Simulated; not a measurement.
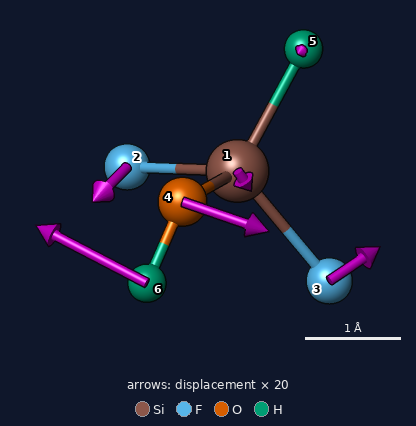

This is a relaxation of SiH$_{2}$OF$_{2}$. The starting structure is drawn; purple arrows show the displacements, magnified 20 times. The two geometries are superimposed by the best rigid fit.

A ball-and-stick model, seen from a free direction.

The calculation used RKS PBE0-D4/def2-TZVP. Set-up: force threshold 0.005 eV/Å; at most 200 steps.

**What happened in the run?**

H6 moves most after the best rigid fit: 0.069 Å. Largest moves by element: H 0.069 Å, O 0.050 Å, F 0.036 Å, Si 0.015 Å. After 6 accepted moves (8 points after the start) the energy has fallen by 0.11 kcal/mol. The largest force component goes from 0.44 to 0.0042 eV/Å. The line search rejected the trial steps at points 4, 7 of the run, counted from 0.

Time and hardware: the PBE0-D4/def2-TZVP relaxation behind this (6 atoms in its input) took 11 s of wall time on 4 threads of AMD EPYC 7R13. The host was shared with other jobs. The program was a development build.
